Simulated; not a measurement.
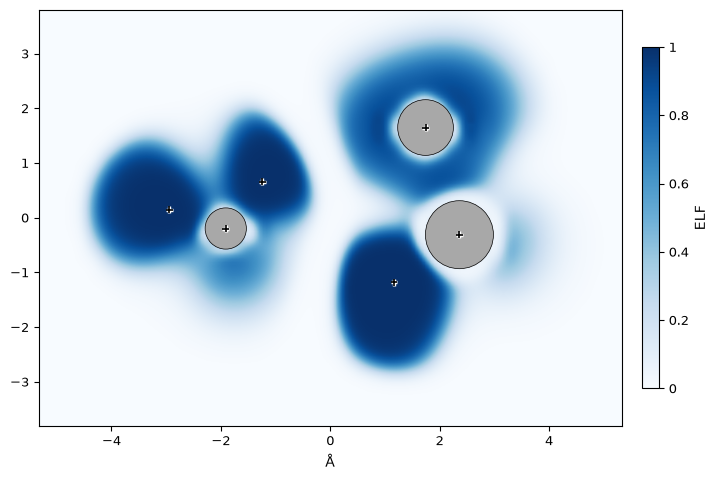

The ELF on a plane through atoms (crosses mark nuclei in the plane; grey discs cover the cores).

All numbers below come from RKS PBE0-D4/def2-TZVPPD.

Candidates:
A. CHF3
B. CH4···ClH3Si
C. Cl2

Q: Which system is this?

A: Candidate B: CH4···ClH3Si on the plane of atoms Cl7, Si6 and H9, which holds C, H, Si and Cl. Cl7···H2 (3.15 Å): the ELF dips to about 0 between them; a weak contact between the two molecules. Si–Cl (2.05 Å): the ELF peaks at about 0.85 between the atoms; a polar covalent bond.

Timing: 3 timed runs behind this (PBE0-D4/def2-TZVPPD) needed 0.45 to 2.5 s of wall time each, on 4 threads of Arm Neoverse V1 or Arm Neoverse V2. Shared hosts; development build.
